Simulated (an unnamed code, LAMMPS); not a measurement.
# Ionic liquid MMIM+ methanesulfonate with water at 400 K (135 atoms): support functions against a reference, part 4 of 4

Wanted: errors and times of a linear-scaling basis for ionic liquid MMIM+ methanesulfonate with water at 400 K (135 atoms). A setting counts as converged where the r.m.s. difference of forces stays under 1 % of the r.m.s. force.

unnamed code; Kohn-Sham DFT, PBE+D3(BJ), PAW (set soft_2), plane waves.

The cell: 30 C, 10 N, 70 H, 5 S and 20 O. The network of contacts between molecules at the start is that of the classical potential that made the cell. The density was typed from a rule of thumb and may lie off the real one at this temperature. Sampling is at Γ alone, for a cell whose shortest periodic width is 11 Å.

So far. Step 14 (Support functions medium, radius 5.15 Å): The refusal is over memory: the job needs 8.32 GiB where 8.00 GiB were allowed.

**19. Distances and neighbours**

These statistics describe the geometry on which the runs were made.

Density 1.24 g/cm³, 10.39 Å³ an atom.

Pair distribution functions g(r), in bins of 0.2 Å:

```csv
r (Å),total,H-H,H-C,H-O,H-N,H-S,C-C
0.90,0.26,0.00,0.00,1.68,0.00,0.00,0.00
1.10,3.43,0.00,13.40,2.27,0.00,0.00,0.00
1.30,0.75,0.00,0.00,0.00,0.00,0.00,3.33
1.50,0.88,0.00,0.00,0.37,0.00,0.00,0.00
1.70,0.75,2.25,0.00,0.56,0.00,0.00,0.00
1.90,0.56,1.51,0.00,0.34,0.82,0.00,0.00
2.10,0.89,0.37,0.06,0.09,7.75,0.00,1.05
2.30,0.66,0.34,0.46,0.45,0.48,3.80,1.70
2.50,1.00,0.91,0.30,1.44,0.00,0.52,3.63
2.70,0.81,0.93,1.01,1.71,0.00,0.42,0.18
2.90,0.78,0.78,0.85,1.74,0.19,1.14,0.00
3.10,0.85,1.09,1.08,0.98,0.59,1.02,0.00
3.30,0.99,0.80,1.57,1.12,1.12,1.03,0.00
3.50,1.09,1.11,1.12,1.19,0.67,1.29,0.90
3.70,1.02,1.10,0.96,0.80,1.10,1.39,1.10
3.90,1.15,1.11,1.11,1.21,1.56,1.27,1.23
4.10,1.01,0.96,1.28,0.92,1.19,0.76,0.89
4.30,0.95,0.89,0.91,0.93,1.21,1.46,1.08
4.50,1.04,1.01,0.84,1.05,0.99,1.27,1.34
4.70,1.03,1.12,1.12,0.89,0.93,1.09,0.95
4.90,0.99,1.02,0.98,0.96,0.77,0.92,0.94
5.10,1.10,1.21,0.96,1.02,1.20,1.29,1.05
5.30,0.99,0.84,0.96,1.31,0.88,0.91,1.06
5.50,1.02,0.96,1.02,1.06,0.79,0.99,0.95
```

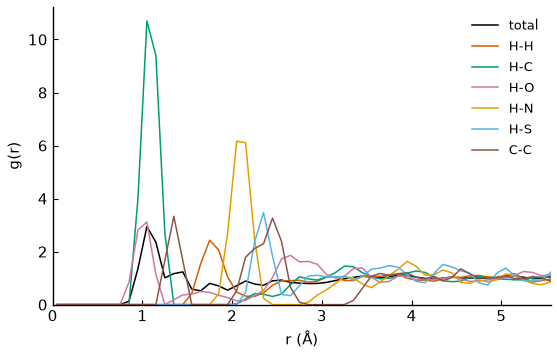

Pair distribution functions, lightly smoothed.

Bonds by pair of elements; cutoffs follow the first minimum of g(r), held within bounds set by covalent radii, and pairs that aren't listed don't count as bonded:

| pair A-B | cutoff (Å) | bonds | mean length (Å) | spread (Å) | shortest (Å) | B about A | A about B |
| --- | --- | --- | --- | --- | --- | --- | --- |
| H-C | 1.34 | 60 | 1.09 | 0.037 | 1 | 0.857 | 2 |
| H-O | 1.21 | 10 | 1 | 0 | 1 | 0.143 | 0.5 |
| C-C | 1.77 | 5 | 1.37 | 0.02 | 1.35 | 0.333 | 0.333 |
| C-N | 1.79 | 30 | 1.39 | 0.051 | 1.30 | 1 | 3 |
| C-S | 2.21 | 5 | 1.78 | 0.04 | 1.72 | 0.167 | 1 |
| O-S | 1.88 | 15 | 1.44 | 0.025 | 1.39 | 0.75 | 3 |

How many atoms have how many bonded neighbours:

```
element  mean   1  2   3   4
      C   3.5   0  0  15  15
      H     1  70  0   0   0
      N     3   0  0  10   0
      O  1.25  15  5   0   0
      S     4   0  0   0   5
```

Rings of the network by King's shortest-path rule, up to 12 atoms, one path for each pair of neighbours; H, halogens, alkali and alkaline-earth atoms are left out, and the last column divides by all other atoms, bonded or not:

| ring size (atoms) | rings | per network atom |
| --- | --- | --- |
| 5 | 5 | 0.077 |

First main peaks of g(r), for some of the pairs, lie near 1.8 Å (H-H), 1.1 Å (H-C), 1.0 Å (H-O), 2.1 Å (H-N), 2.4 Å (H-S) and 1.4 Å (C-C). By these cutoffs 50 % of C atoms have 3 and as many 4, all H atoms have 1, all N atoms have 3 and 75 % of O atoms have 1 bonded neighbour. All rings counted have 5 atoms.

The surroundings of O100, which bears the longest force, nearest first, numbered as they follow in the input and with coordinates relative to it.

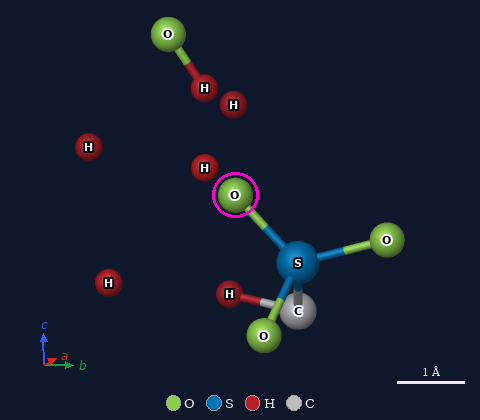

The atoms of the table, within 2.8 Å (arrows a, b, c point along x, y, z); some may hide others; the central atom is ringed.

```
atom      x      y      z  distance (Å)  bonds  Löwdin charge (e)     Fx     Fy  Fz (eV/Å)
O100   0.00   0.00   0.00          0.00      1              -0.80  -0.48  -3.65       5.58
 S98   0.19   0.92  -1.02          1.39      4               2.41  -2.96   0.95      -5.76
H129   0.48  -0.63   1.54          1.73      1               0.37  -0.27  -0.43       0.98
 H32   1.91  -1.11   0.11          2.21      1               0.23   0.64  -1.00      -0.17
O101   0.62   0.22  -2.22          2.31      1              -0.85   1.31  -0.66      -1.64
 O99   0.93   2.10  -0.74          2.41      1              -0.79   2.09   2.96       1.56
H102  -2.15   0.60  -1.19          2.53      1               0.22   0.24   1.14      -0.54
 H31   0.16  -2.08  -1.43          2.53      1               0.24   1.05   0.00      -0.79
 C97  -1.49   1.47  -1.51          2.58      4              -0.67   0.98  -2.12      -0.41
 H61  -1.76  -1.73   0.92          2.64      1               0.23  -0.22  -0.09       1.11
O127   0.62  -1.24   2.32          2.70      2              -0.77   0.26   0.21      -0.52
H112  -2.07   0.67   1.69          2.75      1               0.21  -0.36   0.09       0.71
```

The column of bonds counts only the pairs H-C within 1.34 Å, H-O within 1.21 Å, C-C within 1.77 Å, C-N within 1.79 Å, C-S within 2.21 Å, O-S within 1.88 Å; other neighbours, such as metal atoms beside each other in a compound, aren't counted, and periodic images can show an atom twice.

**20. Summary of results**

- free energy per atom: -209.9408 eV/atom
- pressure: 2.784 GPa
- r.m.s. force component: 1.156 eV/Å
- gap (highest filled to lowest empty level): 3.332 eV
- wall time of the 10 DFT runs: 31 min

What this shows: Against plane waves at 750 eV, the forces differ by 0.88 meV/Å (0.076 %) with support functions medium, and by 0.76 meV/Å in the closest run (support functions high). At 135 atoms the fastest of the runs at a preset level, support functions low, takes 4.6 times the time of plane waves, in 12 SCF cycles against 10. Differences between support functions and plane waves include what basis error the plane-wave run still has. As the radius goes from 3.33 to 4.63 Å, the force difference goes from 0.91 to 0.82 meV/Å, and the time from 2.3 min to 5.8 min.

The highest filled and lowest empty levels differ by 3.33 eV (at Γ alone); a semilocal functional tends to put such gaps too low. In a disordered cell it changes from sample to sample and from frame to frame. Counting bonds as in the table, 50 % of C atoms have 3 and as many 4, all H atoms have 1, all N atoms have 3 and 75 % of O atoms have 1 bonded neighbour.

Caveats: The force components of 1.2 eV/Å r.m.s. come partly from thermal motion and partly from the difference between the classical potential and DFT, above all in bond lengths inside molecules. The pressure of 2.8 GPa is that of one thermal frame, in which the classical model's bond lengths enter as well as the volume, without the kinetic term and with the strain of bonds inside molecules.

Wall times in the study that this comes from, which may hold more runs than are used here (H14C6SN2O4, 135 atoms), on shared hosts:

| program | run | level | k-mesh | cutoff | hardware | runs | wall time |
| --- | --- | --- | --- | --- | --- | --- | --- |
| unnamed code | SCF and DOS | PBE+D3(BJ) | 1×1×1 | 420 eV | 4 threads of Intel Xeon 6975P-C (Granite Rapids) | 1 | 18 s |
| unnamed code | SCF | PBE+D3(BJ) | 1×1×1 | 750 eV | 4 threads of Intel Xeon 6975P-C (Granite Rapids) | 1 | 20 s |
| unnamed code | SCF | PBE+D3(BJ), medium-accuracy support functions | 1×1×1 | 464 eV | 4 threads of Intel Xeon 6975P-C (Granite Rapids) | 6 | 2.1 to 5.8 min each |
| unnamed code | SCF | PBE+D3(BJ), low-accuracy support functions | 1×1×1 | 420 eV | 4 threads of Intel Xeon 6975P-C (Granite Rapids) | 1 | 91 s |
| unnamed code | SCF | PBE+D3(BJ), high-accuracy support functions | 1×1×1 | 631 eV | 4 threads of Intel Xeon 6975P-C (Granite Rapids) | 1 | 8.5 min |
| unnamed code | SCF (ended with an error) | PBE+D3(BJ), medium-accuracy support functions | 1×1×1 | – | 4 threads of Intel Xeon 6975P-C (Granite Rapids) | 3 | 5.6 to 7.4 s each |

[Logs are printed without paths, hosts, clocks, repeated set-up lines and the standing remarks that a program may print on its own settings, such as how far it seeks lower states.]

[Hosts, paths, dates, database ids (printed as entryN), source tags and the programs' standing remarks are cut or masked in the printed files.]
